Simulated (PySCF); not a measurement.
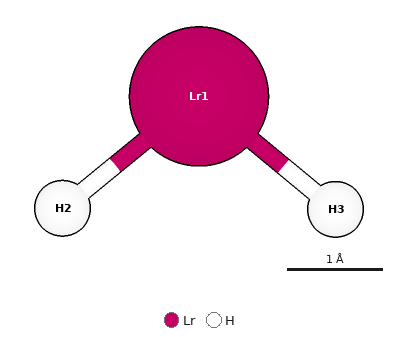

Figure 1. The input geometry of run 1 (ball-and-stick view, seen on its broad side; atoms are numbered from 1 in the order of the input). Sticks mark near contacts.

**Two runs on LrH2**

System: LrH2, charge +1.
Method of run 1: RKS PBE0, Lr Stuttgart RSC 1997 with ECP60, H def2-SVP; non-relativistic Hamiltonian with a scalar-relativistic core potential; density fitting (PySCF 2.14.0).

Text and figures count atoms from 1; the logs count them from 0 in places.

**Input file, run 1**
```python
mol = gto.M(atom='''
Lr    -0.00000    -0.00000    -0.00905
H      1.43978    -0.00000     1.17623
H     -1.43978     0.00000     1.17623''',
    basis={'Lr': 'Stuttgart RSC 1997', 'H': 'def2-SVP'},
    ecp={'Lr': 'Stuttgart RSC 1997'},
    charge=1, spin=0)
mf = dft.RKS(mol, xc='PBE0')
mf.grids.atom_grid = (50, 194)  # f atoms: at least (60, 302), unpruned
mf = mf.density_fit()  # Lr AutoAux, H def2-universal-JKFIT
mf.conv_tol = 1e-08; mf.max_cycle = 55
mf.kernel(dm0)
```

The script is an equivalent of the set-up of the self-consistent field. The run itself was carried out by a driver, which started from the orbitals of the step before it where there was one and computed the further properties.

Command:
```bash
OMP_NUM_THREADS=2 python <driver script>
```

Hardware: 2 threads of Intel Xeon (Granite Rapids), 96 GiB of memory available, shared host.

**Output (run 1)**
```
init E= -1009.22712743561
  HOMO = -0.524530969375093  LUMO = -0.332613193951364  gap/eV = 5.22235
cycle= 1 E= -1009.42284853575  delta_E= -0.196  |g|=  0.3  |ddm|= 2.12
  HOMO = -0.440854289151442  LUMO = -0.312066970263746  gap/eV = 3.50448
cycle= 2 E= -1009.41970504578  delta_E= 0.00314  |g|= 0.467  |ddm|= 1.09
  HOMO = -0.469239795647908  LUMO = -0.304572584186594  gap/eV = 4.48082
cycle= 3 E= -1009.44995984934  delta_E= -0.0303  |g|= 0.229  |ddm|= 0.518
  HOMO = -0.476435108798412  LUMO = -0.30036982089538  gap/eV = 4.79098
cycle= 4 E= -1009.45251253383  delta_E= -0.00255  |g|= 0.065  |ddm|= 0.15
  HOMO = -0.47954588609544  LUMO = -0.300649942234436  gap/eV = 4.86801
cycle= 5 E= -1009.4527153004  delta_E= -0.000203  |g|= 0.0088  |ddm|= 0.0347
  HOMO = -0.479129204824204  LUMO = -0.301131173877266  gap/eV = 4.84357
cycle= 6 E= -1009.45272744002  delta_E= -1.21e-05  |g|= 0.0037  |ddm|= 0.0151
  HOMO = -0.478812574801367  LUMO = -0.300959654091741  gap/eV = 4.83962
cycle= 7 E= -1009.45272828592  delta_E= -8.46e-07  |g|= 0.000284  |ddm|= 0.00319
  HOMO = -0.478786429346336  LUMO = -0.300937188694817  gap/eV = 4.83952
cycle= 8 E= -1009.45272829698  delta_E= -1.11e-08  |g|= 9.09e-05  |ddm|= 0.000608
  HOMO = -0.478785873479112  LUMO = -0.300940704972952  gap/eV = 4.83941
cycle= 9 E= -1009.45272829772  delta_E= -7.39e-10  |g|= 1.23e-05  |ddm|= 0.000102
  HOMO = -0.478785662002153  LUMO = -0.300940833057986  gap/eV = 4.83940
Extra cycle  E= -1009.45272829767  delta_E= 5.66e-11  |g|= 4.37e-05  |ddm|= 1.83e-05
converged SCF energy = -1009.45272829767
```

The input of run 2 differs as follows (lines with − go, lines with + come):
```diff
-Lr    -0.00000    -0.00000    -0.00905
-H      1.43978    -0.00000     1.17623
-H     -1.43978     0.00000     1.17623''',
+Lr     0.00000     0.00000     0.00000
+H      1.96610     0.00000     0.87990
+H     -1.96610     0.00000     0.87990''',
```

What does this change do to the results?

With the same method and basis, run 2 lies 20.0 kcal/mol higher. The HOMO goes from −13.03 to −12.36 eV. The LUMO goes from −8.19 to −8.84 eV. The number of SCF iterations is the same.

**Output (run 2)**
```
init E= -1009.15521331486
  HOMO = -0.47898740034541  LUMO = -0.345657647159907  gap/eV = 3.62809
cycle= 1 E= -1009.39632868732  delta_E= -0.241  |g|= 0.245  |ddm|= 2.01
  HOMO = -0.42518447700056  LUMO = -0.340544566475863  gap/eV = 2.30317
cycle= 2 E= -1009.40322556291  delta_E= -0.0069  |g|= 0.229  |ddm|= 1.11
  HOMO = -0.451273013362563  LUMO = -0.324399538782885  gap/eV = 3.45240
cycle= 3 E= -1009.42070726557  delta_E= -0.0175  |g|= 0.0491  |ddm|= 0.615
  HOMO = -0.454069907546639  LUMO = -0.325134823889865  gap/eV = 3.50850
cycle= 4 E= -1009.42076766934  delta_E= -6.04e-05  |g|= 0.0682  |ddm|= 0.0475
  HOMO = -0.455204459021978  LUMO = -0.324680410179901  gap/eV = 3.55174
cycle= 5 E= -1009.42090326963  delta_E= -0.000136  |g|= 0.0134  |ddm|= 0.0324
  HOMO = -0.454727039268271  LUMO = -0.325215872804705  gap/eV = 3.52418
cycle= 6 E= -1009.42092540354  delta_E= -2.21e-05  |g|= 0.0042  |ddm|= 0.017
  HOMO = -0.454377031499018  LUMO = -0.325037709384922  gap/eV = 3.51950
cycle= 7 E= -1009.42092652753  delta_E= -1.12e-06  |g|= 0.000386  |ddm|= 0.00338
  HOMO = -0.45435332954149  LUMO = -0.325008686758363  gap/eV = 3.51965
cycle= 8 E= -1009.42092654289  delta_E= -1.54e-08  |g|= 0.000138  |ddm|= 0.000735
  HOMO = -0.454358473346826  LUMO = -0.325014410219179  gap/eV = 3.51963
cycle= 9 E= -1009.42092654381  delta_E= -9.25e-10  |g|= 8.13e-06  |ddm|= 8.45e-05
  HOMO = -0.454359849077314  LUMO = -0.32501545227403  gap/eV = 3.51964
Extra cycle  E= -1009.42092654381  delta_E= 4.77e-12  |g|= 2.14e-05  |ddm|= 1.81e-05
converged SCF energy = -1009.42092654381
```

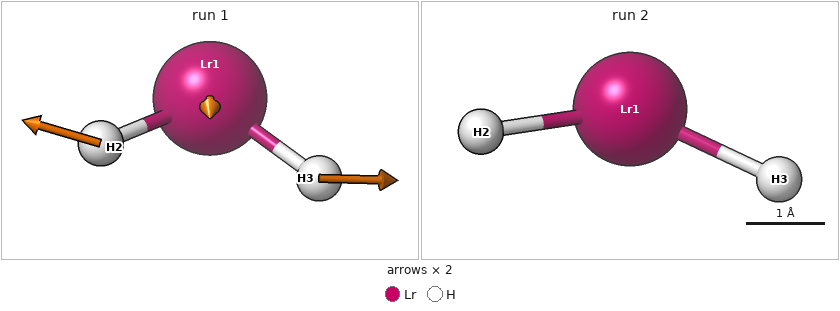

Figure 2. The two input geometries at one scale (ball-and-stick view, seen at an oblique angle). The orange arrows on the first give the shifts of the atoms after the best rigid fit, magnified 2 times. The largest moves after the best rigid fit, 0.54 Å, are those of H2 and H3. Largest moves by element: H 0.54 Å, Lr 0.20 Å. Among the contacts that change: Lr1–H2 1.865 → 2.154 Å.

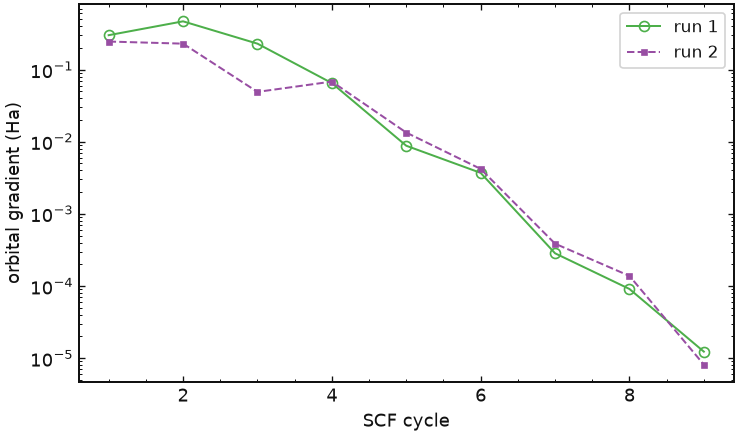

Figure 3. Convergence of the two runs: orbital gradient against the SCF cycle. Run 1 takes 9 cycles in all, and run 2 takes 9.

**The two runs side by side**

```tsv
quantity	run 1	run 2
outcome	converged	converged
total energy (hartree)	−1009.452728	−1009.420927
HOMO (eV)	−13.03	−12.36
LUMO (eV)	−8.19	−8.84
SCF iterations	9	9
basis functions	97	97
wall time (shared host)	0.9 s	8.4 s
```
